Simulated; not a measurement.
BH2ClF2: several calculations on one system

### Relaxation

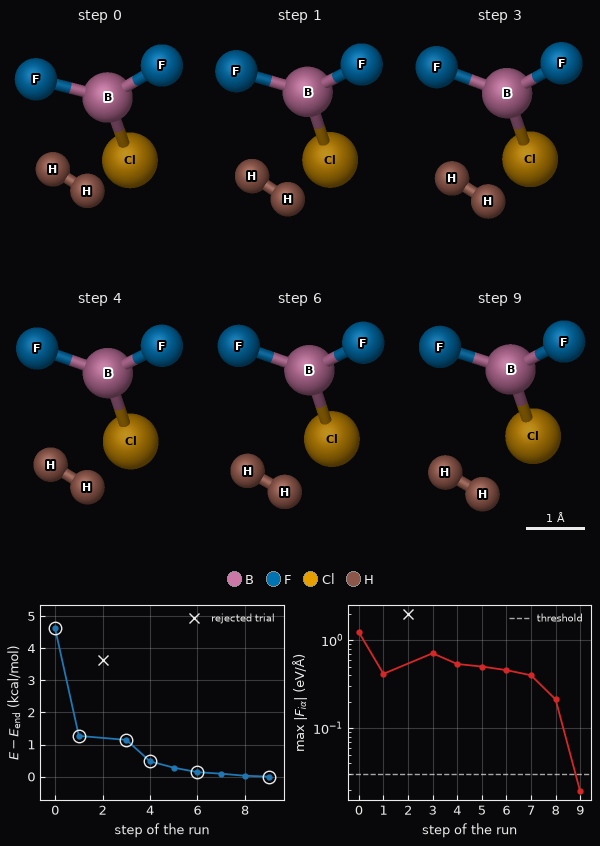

Frames of a relaxation of BH$_{2}$ClF$_{2}$, marked on the history of the run. The picture is a ball-and-stick view, seen from a free direction.

The run was meant to prepare an end point of a later path (reaction) calculation, from a guessed geometry; whether the relaxed structure still is that end point isn't judged here.

Level of theory: RHF/def2-SVP. Set-up: no spin polarisation; force threshold 0.03 eV/Å; at most 50 steps.

> Describe the path.

After 8 accepted moves (9 points after the start) the energy has fallen by 4.62 kcal/mol. The largest force component goes from 1.2 to 0.019 eV/Å. The line search rejected the trial step at point 2 of the run, counted from 0. The atom that moves furthest after the best rigid fit is an H atom (0.59 Å). Largest moves by element: H 0.59 Å, F 0.41 Å, B 0.30 Å, Cl 0.21 Å. Among the contacts that change: H–H 0.710 → 0.747 Å, B–F 1.308 → 1.298 Å. From step 0 to 1: F and H atoms move most (0.20 Å), energy −3.35 kcal/mol. From step 1 to 3: an F atom moves most (0.09 Å), energy −0.12 kcal/mol. From step 3 to 4: an H atom moves most (0.10 Å), energy −0.67 kcal/mol. From step 4 to 6: an H atom moves most (0.18 Å), energy −0.34 kcal/mol. From step 6 to 9: an H atom moves most (0.09 Å), energy −0.14 kcal/mol.

Limits of the set-up: Hartree-Fock leaves out electron correlation.

### Relaxation

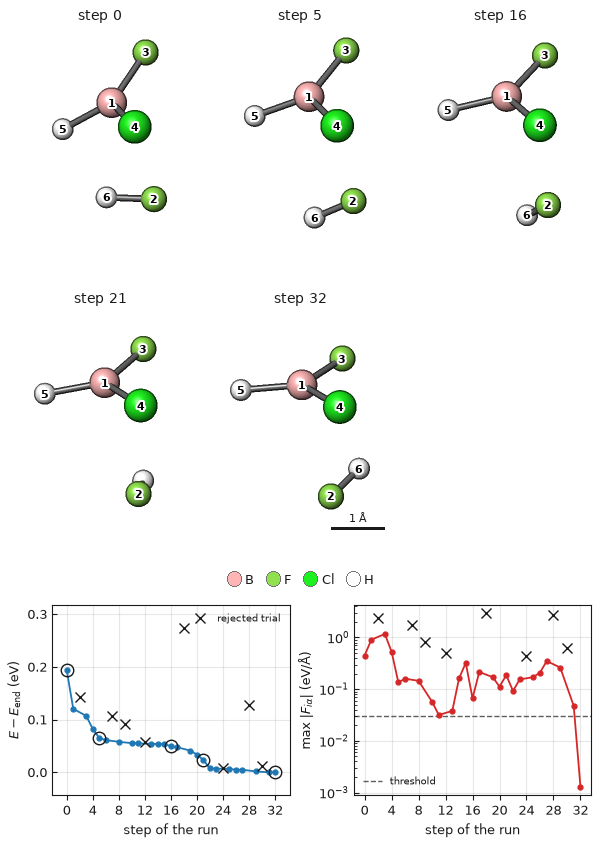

Frames of a relaxation of BH2ClF2, marked on the history of the run. Style: ball-and-stick. Shown from a free direction.

The run was meant to prepare an end point of a later path (reaction) calculation, from a guessed geometry; whether the relaxed structure still is that end point isn't judged here.

All numbers below come from RHF/def2-SVP. Settings: no spin polarisation; force threshold 0.03 eV/Å; at most 50 steps.

**Describe the path.**

H6 moves most after the best rigid fit: 1.10 Å. By element the largest moves are H 1.10 Å, F 0.52 Å, B 0.22 Å, Cl 0.11 Å. Some distances before and after: B1–F3 1.301 → 1.311 Å, F2–H6 0.909 → 0.904 Å. The energy falls by 0.193 eV in 24 accepted moves (32 points after the start). The largest force component goes from 0.45 to 0.0013 eV/Å. The line search rejected the trial steps at points 2, 7, 9, 12, 18, 24, 28, 30 of the run, counted from 0. Cost: 31 s on 1 thread of Arm Neoverse V2, on a shared host, peak memory 0.12 GiB. From step 0 to 5: H6 moves most (0.54 Å), energy −0.128 eV. From step 5 to 16: H6 moves most (0.33 Å), energy −0.016 eV. From step 16 to 21: H6 moves most (0.39 Å), energy −0.026 eV. From step 21 to 32: H6 moves most (0.39 Å), energy −0.023 eV.

Limits of the set-up: Hartree-Fock leaves out electron correlation.

### Path

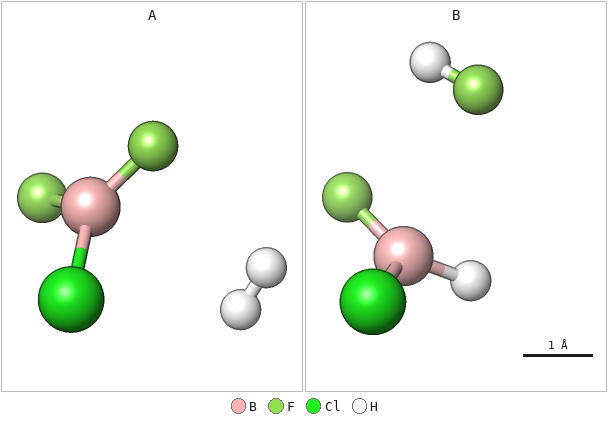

The two relaxed end points of a path for BH2ClF2, made up at the start of BClF$_{2}$ and H₂. The picture is a ball-and-stick view, seen from a free direction.

These are results of RHF/def2-SVP, not measurements.

Set-up: 5 movable images; climbing image; force threshold 0.05 eV/Å; iteration limit 60.

Start:
```xyz
6

B    -0.0412    0.5525   -0.0744
F    -0.0402    0.8870    1.1794
F     1.0804    0.2390   -0.6461
Cl   -1.5336    0.5332   -0.9848
H    -0.1690   -2.5366    0.8683
H    -0.1052   -2.1804    1.5217
```

End:
```xyz
6

B    -0.2687   -0.6366   -0.5428
F    -0.1854   -0.3432    2.1600
F     0.9677   -0.2673   -0.3112
Cl   -1.4163    0.5833   -1.0641
H    -0.5763   -1.7797   -0.4633
H     0.6700   -0.0616    2.0856
```

> What barrier does the band find between them, and by what path?

The highest point, image 3, lies 271.7 kJ/mol above the start and 163.8 kJ/mol above the end; the end is at +107.9 kJ/mol relative to the start. Breaking: B1–F2 (1.30 → 1.57 at the top → 2.72 Å), H5–H6 (0.75 → 1.05 at the top → 3.32 Å). Forming: B1–H5 (3.23 → 1.34 at the top → 1.19 Å), F2–H6 (3.09 → 1.14 at the top → 0.90 Å). The band converged in 24 iterations, with a climbing image at the top. At the top, the vibrational analysis gives one imaginary mode (1787i cm⁻¹), as a transition state must have.

Energies of the converged images:

```tsv
image	path (Å)	E (kJ/mol)
0	0.00	0.0
1	0.73	5.1
2	1.46	56.5
3	2.19	271.7
4	3.10	129.4
5	4.01	112.7
6	4.92	107.9
```

The geometry at the top of the path:

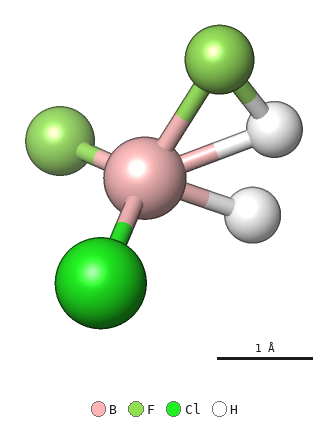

Limits of the set-up: the start holds two separate molecules, 3.1 Å apart at their closest, whose relative position is a soft coordinate and is computed without a dispersion correction; Hartree-Fock leaves out electron correlation.

Cost: 79 s on 1 thread of Arm Neoverse V2 (shared host), peak memory 0.12 GiB.
